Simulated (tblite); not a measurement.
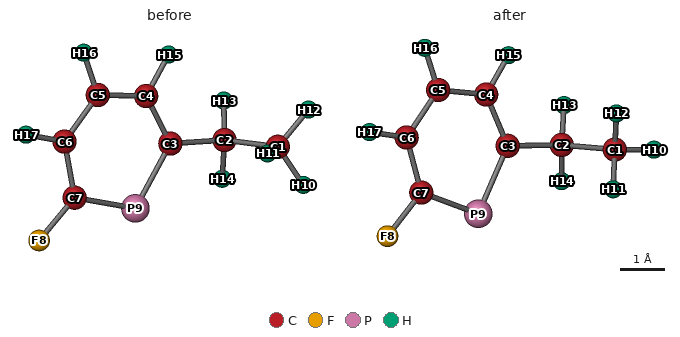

The structure of C7H8FP before (left) and after (right) a relaxation, at one scale.

A ball-and-stick model, seen at a tilt.

All numbers below come from GFN2-xTB geometry optimisation, gas phase in tblite 0.8.0. 

Q: Summarise the run.

A: H12 moves most after the best rigid fit: 1.16 Å. By element the largest moves are H 1.16 Å, F 0.23 Å, C 0.20 Å, P 0.14 Å. Among the contacts that change: C1–H12 1.127 → 1.088 Å, C4–C5 1.348 → 1.385 Å, C1–C2 1.494 → 1.529 Å, C4–H15 1.112 → 1.083 Å. Bond angles that change, for instance: C6–C7–P9 115.5° → 127.9°, C3–P9–C7 110.7° → 98.5°, C4–C3–P9 115.5° → 124.7°. Groups turn about C1–C2 by about 55°. The energy falls by 17.6 kcal/mol in 127 geometry steps. The run took 0.71 s on 1 thread of Arm Neoverse V2, on a shared host.
